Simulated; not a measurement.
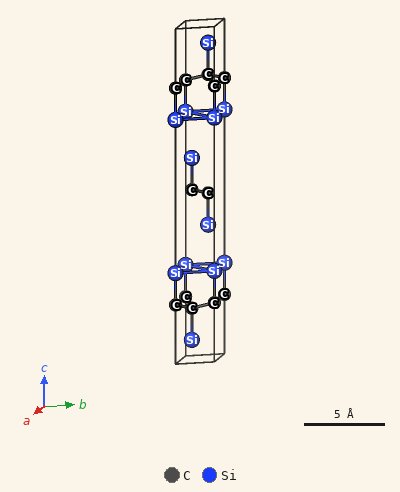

*The structure as given in the input (ball-and-stick view of the cell 3 times as large as that of the calculation, set on its symmetry axes, seen slightly off an axis).*

Near neighbours in the crystal (not all of them lie inside the picture): C has 3 C at 1.53 Å and 1 Si at 2.04 Å; Si has 1 C at 2.04 Å and 6 Si at 2.53 Å.

# Wannier-function calculation of SiC

The run: Wannier-function calculation of SiC (R-3m, 4 atoms in the cell). Method and program: DFT, PBE, plane waves, PAW, no spin polarisation.

The structure was built on a prototype by a generator. The geometry comes from this level: r2SCAN. It belongs to a series of runs on one base structure; here: no frozen window.

### Input
```yaml
crystal:
  lattice:
    - [1.2669330198, 0.73146412, 7.1782541025]
    - [-1.2669330198, 0.73146412, 7.1782541025]
    - [0.0, -1.46292824, 7.1782541025]
  atoms:
    - { symbol: C, position: [0.1767202042, 0.1767202042, 0.1767202042] }
    - { symbol: Si, position: [0.7286037302, 0.7286037302, 0.7286037302] }
    - { symbol: C, position: [0.8232797958, 0.8232797958, 0.8232797958] }
    - { symbol: Si, position: [0.2713962698, 0.2713962698, 0.2713962698] }
kpoints:
  mp_grid: { grid: [10, 10, 10] }
  band_path:
    path:
      - [[0.0, 0.0, 0.0], [0.5, 0.5, 0.5], [0.8264109261563, 0.1735890738437, 0.5]]
      - [[0.5, -0.1735890738437, 0.1735890738437], [0.5, -7.288521832171e-17, -7.288521832171e-17], [0.0, 0.0, 0.0], [0.3367945369219, -0.3367945369219, -7.036809225002e-34]]
      - [[0.6632054630781, -4.412450800591e-18, 0.3367945369219], [0.5, -4.412450800591e-18, 0.5], [0.0, 0.0, 0.0]]
    npoints: 10
hamiltonian:
  xc: pbe
scf:
  occupations: { method: fermi_dirac, width: 0.02 }
  n_extra_bands: 8
output:
  forces: false
  stress: false
  eigenvalues: true
  wannier:
    kmesh: [8, 8, 8]
    projections: [{ species: Si, l: s, shell: 3 }, { species: C, l: p, shell: 2 }]
    minimise: true
    write_hr: true
    conv_tol: 1.0e-08
    max_iter: 1000
    disentanglement: { window: [0.15, 25.01] }
  write_density: true
  write_potential: true
  elf: true
  volumetric_format: npy
```

### File wannier.win
```
! dft wannier90 interface
! projections by site (counted from 0) and shell: 1 3S, 3 3S, 0 2P, 2 2P
! states of the run's bands (counted from 1): 1-19
num_bands = 19
num_wann  = 8
num_iter  = 2000
conv_tol = 1e-8
conv_window = 5
dis_win_min = 0.15
dis_win_max = 25.01
dis_num_iter = 10000
guiding_centres = true
write_hr = true

begin unit_cell_cart
Ang
        1.266933019776829       0.7314641200133778             7.1782541025
       -1.266933019776829       0.7314641200133778             7.1782541025
                      0.0      -1.4629282400267556             7.1782541025
end unit_cell_cart

begin atoms_frac
C               0.1767202042             0.1767202042             0.1767202042
Si              0.7286037302             0.7286037302             0.7286037302
C               0.8232797958             0.8232797958             0.8232797958
Si              0.2713962698             0.2713962698             0.2713962698
end atoms_frac

mp_grid = 8 8 8
```

Machine: 4 threads of AMD EPYC (Zen 5), 16 GiB of memory available, shared host.

Run as:
```bash
dft run input.yaml --threads 4 --pin off --max-ram 3686MiB --backend cpu --events-out ev --progress --plain --runs-dir out
```

### Output
```
basis.fft_grid_basis auto: the FFT boxes are laid along the combinations [[1, -1, 0], [0, 1, 0], [0, -1, 1]] of the cell's own vectors, 2.534, 7.326 and 2.534 Å long. The dense box has 18×50×18 points. Along the cell's own vectors, as sized, it would have 50×50×50, 7.72 times as many. Of the 12 symmetry operations that the crystal satisfies within crystal.symmetry.tolerance (time reversal apart; of a slab, those that keep its plane) the dense box along the cell's own vectors carries 12, and the one as laid loses 8 of those. basis.fft_grid_basis: typed keeps the cell's own vectors: state it where this run's energies or levels are differenced outside the engine with another run's, or held beside a run that keeps those vectors. Those combinations have planes normal to reciprocal vector 3, as the cell's own vectors have. Each planar average written beside output.write_density, output.write_potential has a row for each plane of the box: 18. The volumetric files lie along those combinations, not along the cell's own vectors: a cube or XSF file states them, and fields.json those of NumPy files.
scf.n_extra_bands = 8 over 8 filled bands (N_el = 16.0): the run solves 16 bands
Engine: dft, x86_64-unknown-linux-gnu
Pseudopotentials: kind: paw
Pseudopotential: C, paw, valence charge 4, recommended cutoff 420 eV (normal), C.paw
Pseudopotential: Si, paw, valence charge 4, recommended cutoff 420 eV (normal), Si.paw
Functional definition: PBE
  parameter kappa = 0.804
  parameter beta = 0.06672455060314922
  exchange = pbe_x(kappa = kappa, mu = beta*pi^2/3)
  correlation = pbe_c(beta = beta)
Crystal: 4 atoms, lattice volume = 39.913 Å³
Basis set: ecut = 420 eV, 767 PW (Γ), FFT grids on a1−a2, a2, −a2+a3
Bands: 16, of which v1, the nominal top of the filled ones, is band 8 counted from 1 (7 counted from 0)
Symmetry: 12 space group operations
Space group: R-3m (ITA 166), of the structure as read, at distance tolerance 3.4e-5 Å
k-points: 116 of 1000
Non-local potential: C, projectors of the file, l = 0: 2, l = 1: 2, l = 2: 1
Non-local potential: Si, projectors of the file, l = 0: 2, l = 1: 2, l = 2: 2
PAW form: soft (Blöchl's): semilocal exchange-correlation on the pseudo side does not see the compensation charge
PAW one-centre angular grid: C, 110 points (default); XC on 64 Gauss nodes
PAW one-centre angular grid: Si, 110 points (default); XC on 64 Gauss nodes
Initial density: superposition of atomic densities (neutral atoms: chi_scale 0, normalization atom), corrected by the library's trained network
Initial wavefunctions: pseudopotential atomic-orbital guess
Functional: x = pbe(κ = 0.804, μ = 0.2195149727645171), c = pbe(β = 0.06672455060314922)
SCF iter   1: F=—  HF=-1771.664046 eV  |F-HF|=—  |Δ(HF+E_count)|=         —  Δρ=5.82e-3  dr2=1.66e-2  ethr=1.77e-3  ⟨swp⟩=6.0  Hψ=11369  notcnv=0
preconditioner: auto → none  [metal: Δε(μ)=0.068 eV  Ē_g=13.928 eV  σ=0.020 eV  W_gap=0.48  n_scr=4 (ndim 8)  ℏωp=23.5 eV  f_vac=0.000  D(μ)=0.82/eV (n_scr^D=4)  sad-step TF]
SCF iter   2: F=—  HF=-1771.662582 eV  |F-HF|=—  |Δ(HF+E_count)|=   1.46e-3  Δρ=3.37e-3  dr2=7.40e-3  ethr=1.04e-4  ⟨swp⟩=1.2  Hψ=2818  notcnv=0  defer=141
SCF iter   3: F=—  HF=-1771.661592 eV  |F-HF|=—  |Δ(HF+E_count)|=   9.90e-4  Δρ=7.26e-4  dr2=5.83e-4  ethr=4.62e-5  ⟨swp⟩=2.6  Hψ=2630  notcnv=0  defer=224
SCF iter   4: F=—  HF=-1771.661439 eV  |F-HF|=—  |Δ(HF+E_count)|=   1.53e-4  Δρ=2.00e-4  dr2=6.21e-5  ethr=3.65e-6  ⟨swp⟩=2.3  Hψ=2115  notcnv=0  defer=247
SCF iter   5: F=—  HF=-1771.661431 eV  |F-HF|=—  |Δ(HF+E_count)|=   8.31e-6  Δρ=6.36e-5  dr2=5.12e-6  ethr=3.88e-7  ⟨swp⟩=1.2  Hψ=1633  notcnv=0  defer=247
SCF iter   6: F=—  HF=-1771.661430 eV  |F-HF|=—  |Δ(HF+E_count)|=   6.49e-7  Δρ=1.16e-5  dr2=1.08e-7  ethr=3.20e-8  ⟨swp⟩=1.6  Hψ=1714  notcnv=0  defer=247
SCF iter   7: F=-1771.661430 eV  HF=-1771.661430 eV  |F-HF|=8.40e-10  |Δ(HF+E_count)|=   9.45e-9  Δρ=1.42e-6  dr2=1.31e-9  ethr=6.25e-10  ⟨swp⟩=6.2  Hψ=6250  notcnv=0
SCF 1 converged in 7 iterations: F = -1771.661430 eV  dr2 = 1.31e-9
  greatest PAW one-centre occupation: 0.648 electrons in one spin orbital (limit 2), on the C atom at site 2 (counted from 0), in its partial waves of l = 0
NSCF: frozen V_eff on 73 k-points
NSCF: frozen V_eff on 68 k-points
the Wannier pass solved 68 of the 512 points of its mesh, and has the states at the others by symmetry: states obtained by the crystal's operations at points that were solved too leave a residual of 1.89e-13 eV (read by the count's bands and the next), within 8.33e-6 eV
NSCF: frozen V_eff on 68 k-points
the Wannier pass solved 68 of the 512 points of its mesh, and has the states at the others by symmetry: states obtained by the crystal's operations at points that were solved too leave a residual of 3.84e-13 eV (read by the count's bands and the next), within 8.33e-6 eV
SCF converged after 7 iterations
Free energy (F): -1771.661430 eV
Harris-Foulkes:  -1771.661430 eV  (|F-HF|=8.40e-10)
Internal energy: -1771.660242 eV  (E = F + TS)
E sigma→0 (E₀):  -1771.660836 eV
Entropy (-TS):   -0.001188 eV (-0.297 meV/atom)
Fermi energy:    11.512309 eV
--- Per-component energies (eV) ---
  E_band       = 65.709862
  E_kinetic    = 266.902385
  E_local      = -398.874966  (includes V_loc(G=0)·N_el)
  E_nonlocal   = 104.076606
  E_hartree    = 163.919890
  E_xc         = -209.555384
  E_vxc        = -216.853372  (∫ρ·V_xc dr)
  E_paw        = -1223.138934  (= ΣΔE_a)
  E_vpaw       = -17.379871  (= ΣTr[D̂ρ^β])
  E_aug_tail   = 0.000030  (compensation charges beyond the density's cutoff)
  E_ewald      = -474.989868
  E_smearing   = -0.001188  (= −TS)
  E_closure    = -0.000000  (closes the sum)
  Σ components = -1771.661430   (vs F -1771.661430, Δ=0.00e0)
--- Band table (eV; the first three rows and the last of 116) ---
  k-point 0: bands = ["-7.9712", "-1.8281", "-1.7346", "4.6428", "6.6183", "9.3857", "9.3857", "16.1428", "16.9109", "18.4078", "18.4078", "20.9803", "24.4170", "24.4170", "24.6585", "24.6585"]
  k-point 1: bands = ["-7.7306", "-1.6245", "-1.3487", "4.8473", "6.9221", "8.3276", "8.9271", "15.6341", "17.1615", "18.5593", "19.0839", "20.7630", "21.4348", "22.3368", "22.7410", "23.7802"]
  k-point 2: bands = ["-7.0132", "-0.8691", "-0.3447", "5.4524", "5.9442", "7.7964", "7.9570", "14.1240", "16.4731", "17.8487", "18.6228", "18.7275", "19.8912", "21.1618", "22.4082", "22.6374"]
  k-point 115: bands = ["-7.9585", "-2.7974", "0.2728", "2.0475", "9.3846", "9.3846", "10.9194", "11.0058", "18.4033", "18.4033", "19.9544", "20.6327", "24.6178", "24.6178", "24.8940", "24.8940"]
Wannier search: line search 1 of at most 1000: gauge-dependent spread (as the search counts it) 19.5829031 Å², largest recent change 1.1e1 Å² and fall left 3.9e1 Å² against conv_tol 1.0e-8 Å², 0 stops escaped
WARN: [file] 24 periodic images of 24 elements of H(R) lie 4.88e-4 to 1.95e-3 Å beyond their element's nearest image, near the 9.77e-4 Å window within which an element is shared among its images; whether they share it moves the interpolated H(k) by 1.8e-3 eV (Frobenius norm, root mean square over the Brillouin zone); at the model's own mesh points H(k) does not change
```

### File rho_z.tsv
```
# z_ang	rho[e/angstrom^3]
# format = dft-planar-average/11
# lattice	1.266933020	0.731464120	7.178254103
# lattice	-1.266933020	0.731464120	7.178254103
# lattice	0.000000000	-1.462928240	7.178254103
# sites	4
# site	6	0.000000000	0.000000000	3.805627592
# site	14	0.000000000	0.000000000	15.690308146
# site	6	0.000000000	0.000000000	17.729134715
# site	14	0.000000000	0.000000000	5.844454161
0.000000	4.797368e-1
0.406989	4.725988e-1
0.813979	4.532641e-1
1.220968	4.275694e-1
1.627958	4.023711e-1
2.034947	3.814363e-1
2.441937	3.648338e-1
2.848926	3.519873e-1
3.255916	3.435762e-1
3.662905	3.406436e-1
4.069894	3.435762e-1
4.476884	3.519873e-1
4.883873	3.648338e-1
5.290863	3.814363e-1
5.697852	4.023711e-1
6.104842	4.275694e-1
6.511831	4.532641e-1
6.918820	4.725988e-1
```

### File v_z.tsv
```
# z_ang	v_es[eV]	v_tot[eV]
# format = dft-planar-average/11
# xc	pbe
# density_cutoff_ev	1680
# datasets	C=:simpson_from_first_knot:soft	Si=:simpson_from_first_knot:soft
# lattice	1.266933020	0.731464120	7.178254103
# lattice	-1.266933020	0.731464120	7.178254103
# lattice	0.000000000	-1.462928240	7.178254103
# sites	4
# site	6	0.000000000	0.000000000	3.805627592
# site	14	0.000000000	0.000000000	15.690308146
# site	6	0.000000000	0.000000000	17.729134715
# site	14	0.000000000	0.000000000	5.844454161
0.000000	1.763505e0	-1.029276e1
0.406989	1.662292e0	-1.044349e1
0.813979	1.345605e0	-1.080222e1
1.220968	9.921650e-1	-1.110468e1
1.627958	9.742367e-1	-1.100871e1
2.034947	1.404226e0	-1.042103e1
2.441937	2.156406e0	-9.493666e0
2.848926	2.958817e0	-8.491988e0
3.255916	3.525332e0	-7.731928e0
3.662905	3.723065e0	-7.452044e0
4.069894	3.525332e0	-7.731928e0
4.476884	2.958817e0	-8.491988e0
4.883873	2.156406e0	-9.493666e0
5.290863	1.404226e0	-1.042103e1
5.697852	9.742367e-1	-1.100871e1
6.104842	9.921650e-1	-1.110468e1
6.511831	1.345605e0	-1.080222e1
6.918820	1.662292e0	-1.044349e1
```

### File wannier.spreads.toml
```
omega_i_ang2 = 15.852631623027492
omega_d_ang2 = 0.31348759955705763
omega_od_ang2 = 2.8708013480402
omega_total_ang2 = 19.036920570624748
least_projectability = 1.5726019883287248e-6
b_vectors_match_mmn = true
n_iter = 40
converged = true
rejected_fitted_steps = 2
dis_converged = true
dis_n_iter = 3571
dis_n_moved = 0

[[wannier]]
r = [0.0000000011910332160838088, -0.0000000015422401308876918, 17.37535084609364]
spread = 1.6454164138752958

[[wannier]]
r = [-0.00000000019114507739226068, 0.000000005242088870565144, 4.159452085121571]
spread = 1.6454242338691145

[[wannier]]
r = [-0.49098503433053975, -0.730106529289121, 15.831638522615547]
spread = 2.624345535721858

[[wannier]]
r = [0.8777832258235024, -0.06015221092729207, 15.831638489756713]
spread = 2.6243456021326494

[[wannier]]
r = [-0.38679817099779823, 0.7902586566438127, 15.831638440511055]
spread = 2.6243458577542924

[[wannier]]
r = [0.4909918366126383, 0.7301108972860507, 5.703127381960252]
spread = 2.624347424591271

[[wannier]]
r = [-0.8777904630083694, 0.06015592697064307, 5.70312743772743]
spread = 2.624347689697835

[[wannier]]
r = [0.38679860324716275, -0.7902668757172407, 5.703127476551327]
spread = 2.624347812984162

[[curvature_check]]
after_line_search = 40
omega_tilde_before_ang2 = 3.1842889475972576
krylov_steps = 36
lowest_ritz_value_ang2 = 0.6339254566923843
residual_ang2 = 8.260795707997782e-9
settled = true
outcome = "no-negative-curvature"
```

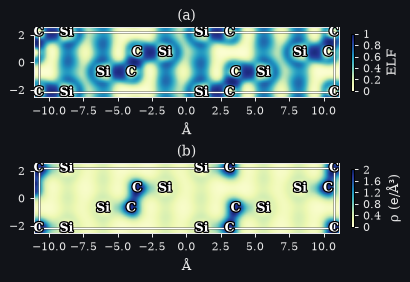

*(a) ELF; (b) valence electron density on the (110) plane of the conventional cell.*

The section cuts through C and Si sites. Si–C (2.04 Å): ρ at the midpoint is about 0.7 e/Å³; the ELF peaks at about 0.90 between the atoms, as expected for localised, shared-pair bonding. Away from the nuclei the density in this plane falls to 0.09 e/Å³ at its lowest. The fields are those of the smooth PAW valence density.

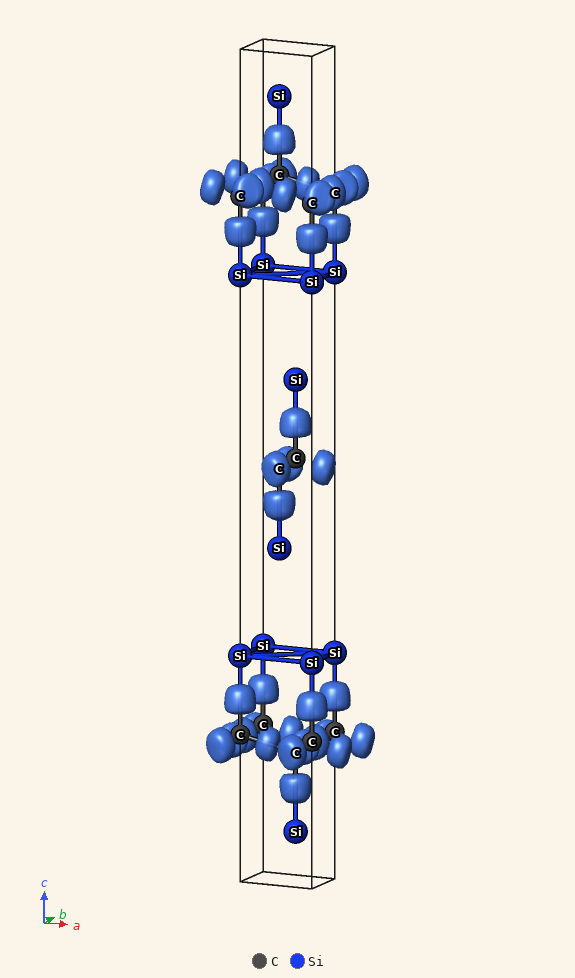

*Isosurface of the electron localisation function at 0.8 (blue), seen slightly off an axis. Only the valence region is drawn (cores and ρ < 0.01 e/Å³ removed). Sticks mark near contacts. The outline is the cell set on symmetry axes.*

The ELF exceeds this value in nine regions between bonded C–C atoms (shared pairs) and six regions between bonded C–Si atoms (shared pairs), counted in one cell of 12 atoms. Along the contacts the grid gives the following. C–C (1.53 Å): the ELF peaks at about 0.95 between the atoms, as expected for localised, shared-pair bonding.

### Key numbers

- outcome: converged
- space group (tolerance 0.01 Å): R-3m (166)
- electrons treated: 16
- free energy: −1771.6614 eV
- total spread of the Wannier functions: 19.037 Å²
- Fermi energy: 11.512 eV
- band gap: none (metallic)
- wall time: 11 s (CPU time 42 s)
- peak memory: 0.54 GiB

### Notes

Settings chosen away from the usual ones: no frozen window.
